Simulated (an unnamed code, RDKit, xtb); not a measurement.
# C7H5NS: ranking a sample of isomers, part 2 of 2

Which of a sample of isomers of C7H5NS is the most stable in the gas at 298.15 K, and what are its properties? The sample is small against all isomers, and the most stable one of this formula need not be in it.

xtb, the unnamed code and PySCF; isolated molecules. Earlier steps stand in the parts before.

## Step 10: c016a at MP2/def2-TZVPP

File input.yaml:

```yaml
crystal:
  periodic: [false, false, false]
  atoms:
    - {symbol: C, position_ang: [-0.690445, -1.087770, -0.749746]}
    - {symbol: C, position_ang: [-0.634263, 0.274282, -0.317346]}
    - {symbol: C, position_ang: [-0.437705, 0.580632, 1.037135]}
    - {symbol: C, position_ang: [-0.383180, 1.901961, 1.456911]}
    - {symbol: C, position_ang: [-0.523976, 2.946061, 0.532241]}
    - {symbol: C, position_ang: [-0.720606, 2.639404, -0.822800]}
    - {symbol: C, position_ang: [-0.775197, 1.319580, -1.243285]}
    - {symbol: N, position_ang: [-0.735945, -2.192613, -1.099841]}
    - {symbol: S, position_ang: [-0.466934, 4.644493, 0.983438]}
    - {symbol: H, position_ang: [-0.327343, -0.227273, 1.762643]}
    - {symbol: H, position_ang: [-0.229402, 2.122579, 2.515546]}
    - {symbol: H, position_ang: [-0.273307, 4.450360, 2.304129]}
    - {symbol: H, position_ang: [-0.831714, 3.444383, -1.552922]}
    - {symbol: H, position_ang: [-0.928460, 1.088441, -2.298900]}
basis:
  gaussian: {orbitals: def2-TZVPP}
correlation: {method: mp2, frozen_orbitals: {S: 5, "N": 1, H: 0, C: 1}}
```

Command:

```
dft run input.yaml --threads 4 --pin off --max-ram 7830MiB --events-out events.jsonl --progress --plain --runs-dir runs
```

Output:

```text
Warning: RAYON_NUM_THREADS=4 ignored (pool sized by the plan → 4); use --threads N
Functional definition: HF
  name "HF"
  exchange = exact_x
  correlation = 0
2188 factors; integrals over basis functions are off by at most 1.3e-3 eV
mean field evaluation 1: about -19588.2640 eV, gradient 4.4e1 eV
mean field evaluation 2: about -19588.8440 eV, gradient 4.4e1 eV
mean field evaluation 4: about -19594.3805 eV, gradient 8.2e0 eV
mean field evaluation 8: about -19594.5799 eV, gradient 6.2e-1 eV
mean field evaluation 16: about -19594.5819 eV, gradient 2.9e-6 eV
mean field -19594.58194203 eV, -720.0876046849 hartree, gradient 2.9e-6 eV, S^2 0.000000; 0 other end points of the search recorded, 0 dependent functions left out; unrestricted orbitals would lower it
13 core orbitals not correlated: weight in the atoms' cores, before any rotation towards them, 1.000 or more for the frozen orbitals, at most 0.000 for the correlated occupied ones
reference -19594.58194203 eV, -720.0876046849 hartree; 22, 22 occupied and 325, 325 virtual orbitals, 2188 factors
second order -39.35221539 eV of doubles, -0.00000000 eV of singles
Total energy: -19633.93415742 eV, -721.5337719268 hartree
```

Run time: 14 s. Hardware: 4 threads of Arm Neoverse V1, shared host; peak memory 1.4 GiB.

## Step 11: c755b at CCSD(T)/def2-SVP

File input.yaml:

```yaml
crystal:
  periodic: [false, false, false]
  atoms:
    - symbol: C
      position_ang: [1.612516, -1.903309, 0.959127]
    - symbol: C
      position_ang: [0.273652, -1.516915, 0.684129]
    - symbol: C
      position_ang: [-0.262290, -0.370739, 1.159769]
    - symbol: C
      position_ang: [-1.602748, 0.103560, 0.935538]
    - symbol: C
      position_ang: [-2.146726, 1.278764, 1.420924]
    - symbol: C
      position_ang: [-3.492879, 1.473990, 1.028098]
    - symbol: C
      position_ang: [-3.960440, 0.445864, 0.248160]
    - symbol: "N"
      position_ang: [2.705274, -2.231534, 1.175605]
    - symbol: S
      position_ang: [-2.772151, -0.760736, -0.011134]
    - symbol: H
      position_ang: [-0.311049, -2.200821, 0.059723]
    - symbol: H
      position_ang: [0.361284, 0.281391, 1.779539]
    - symbol: H
      position_ang: [-1.578760, 1.972714, 2.042551]
    - symbol: H
      position_ang: [-4.096549, 2.337885, 1.307582]
    - symbol: H
      position_ang: [-4.951174, 0.334253, -0.191052]
basis:
  gaussian:
    orbitals: def2-SVP
correlation:
  method: ccsd_t
  frozen_orbitals: {S: 5, "N": 1, H: 0, C: 1}
```

Command:

```
dft run input.yaml --threads 4 --pin off --max-ram 7830MiB --events-out events.jsonl --progress --plain --runs-dir runs
```

Output, cut to the lines that bear on the results:

```text
Warning: RAYON_NUM_THREADS=4 ignored (pool sized by the plan → 4); use --threads N
[... 2 set-up lines as earlier in the session ...]
[...]
1582 factors; integrals over basis functions are off by at most 1.2e-3 eV
[...]
mean field -19580.07166148 eV, -719.5543617102 hartree, gradient 2.6e-6 eV, S^2 0.000000; 0 other end points of the search recorded, 0 dependent functions left out; unrestricted orbitals would lower it
13 core orbitals not correlated: weight in the atoms' cores, before any rotation towards them, 1.000 or more for the frozen orbitals, at most 0.000 for the correlated occupied ones
reference -19580.07166148 eV, -719.5543617102 hartree; 22, 22 occupied and 120, 120 virtual orbitals, 1582 factors
second order -32.39916344 eV of doubles, -0.00000000 eV of singles
cycle   1  -32.28868455 eV  change    1.1e-1 eV  update   1.6e-1
[...]
cycle  11  -33.56418717 eV  change    3.6e-5 eV  update   1.2e-5
perturbative correction -1.56481634 eV, -0.0575059399 hartree
Total energy: -19615.20066499 eV, -720.8453287779 hartree
```

It took 50 s on 4 threads of Arm Neoverse V1, shared host; peak memory 1.5 GiB.

For c016a, c755b, c558b the log finds that unrestricted Hartree-Fock orbitals lie lower, a sign to watch the closed-shell reference there.

## Step 12: Putting it together

Energies in kcal/mol from c016a; G adds the thermal terms to the CCSD(T)/def2-SVP + MP2/def2-TZVPP - MP2/def2-SVP energy. The columns left of the relaxed level are at the tight-binding geometries.

```csv
label,SMILES,spin,GFN2-xTB,HF/STO-3G,r2SCAN-D4/def2-SVP,PBE0-D3(BJ)/def2-SVP,HF/def2-SVP,MP2/def2-SVP,CCSD(T)/def2-SVP + MP2/def2-TZVPP - MP2/def2-SVP,G,share at equilibrium,T1
c016a,N#Cc1ccc(S)cc1,singlet,0.0,0.0,0.0,0.0,0.0,0.0,0.0,0.0,100.0 %,0.013
c755b,N#C/C=C/c1cccs1,singlet,16.7,23.1,17.1,18.2,23.5,18.5,14.7,15.1,< 0.1 %,0.014
c558b,C=C(C#N)c1cccs1,singlet,19.8,25.6,21.5,22.0,26.8,20.7,16.4,16.9,< 0.1 %,0.013
```

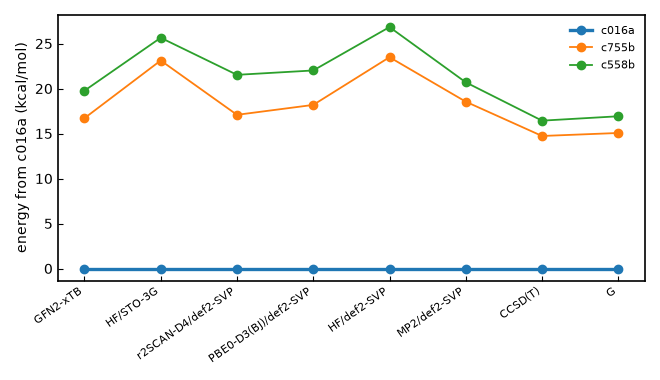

The finalists at each level, measured from c016a.

Lowest found: c016a, `N#Cc1ccc(S)cc1`, a singlet. Bond lengths: C1–C2 1.430 Å, C2–C3 1.403 Å, C3–C4 1.387 Å, C4–C5 1.402 Å, C5–C6 1.403 Å, C2–C7 1.404 Å, C6–C7 1.386 Å, C1–N8 1.160 Å, C5–S9 1.758 Å, C3–H10 1.091 Å, C4–H11 1.092 Å, S9–H12 1.349 Å, C6–H13 1.092 Å, C7–H14 1.091 Å. Some angles: C1–C2–C3 120.4°, C1–C2–C7 120.4°, C3–C2–C7 119.2°, C2–C1–N8 180.0°, C2–C3–C4 120.4°, C3–C4–C5 120.4°, C4–C5–C6 119.2°, C4–C5–S9 123.2°, C6–C5–S9 117.6°, C5–C6–C7 120.4°.

```xyz
14

C    -0.6904   -1.0878   -0.7497
C    -0.6343    0.2743   -0.3173
C    -0.4377    0.5806    1.0371
C    -0.3832    1.9020    1.4569
C    -0.5240    2.9461    0.5322
C    -0.7206    2.6394   -0.8228
C    -0.7752    1.3196   -1.2433
N    -0.7359   -2.1926   -1.0998
S    -0.4669    4.6445    0.9834
H    -0.3273   -0.2273    1.7626
H    -0.2294    2.1226    2.5155
H    -0.2733    4.4504    2.3041
H    -0.8317    3.4444   -1.5529
H    -0.9285    1.0884   -2.2989
```

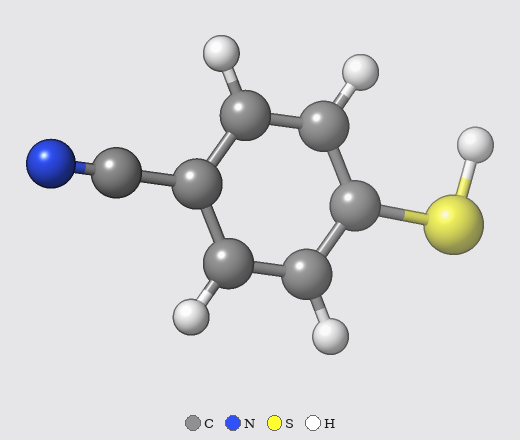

The lowest structure found, seen from a chosen angle (carbon grey, nitrogen blue, sulfur yellow, hydrogen white).

## Step 13: Summary of results

What follows sums up all 2 parts.

| quantity | value |
| --- | --- |
| lowest structure found | N#Cc1ccc(S)cc1, singlet |
| next finalist | N#C/C=C/c1cccs1, singlet, 15.1 kcal/mol higher in G |
| share at equilibrium, among the finalists | 100.0 % |
| funnel | 27 starts, 27 minima at GFN2-xTB, 9 screening runs, 3 relaxed, 3 ranked |

What this shows: The search ends on `N#Cc1ccc(S)cc1`. The margin of 15.1 kcal/mol over the next finalist is beyond the usual error of the last level; it says nothing of structures that weren't ranked. GFN2-xTB, HF/STO-3G, r2SCAN-D4/def2-SVP, PBE0-D3(BJ)/def2-SVP, HF/def2-SVP and MP2/def2-SVP already put its bonding pattern lowest among the structures in one piece. The search is not exhaustive (a finite list of starts, one conformer a finalist), so a lower isomer can't be ruled out. Only 14 drawn patterns were tried, so whole families of isomers are missing, and the result ranks this sample alone.
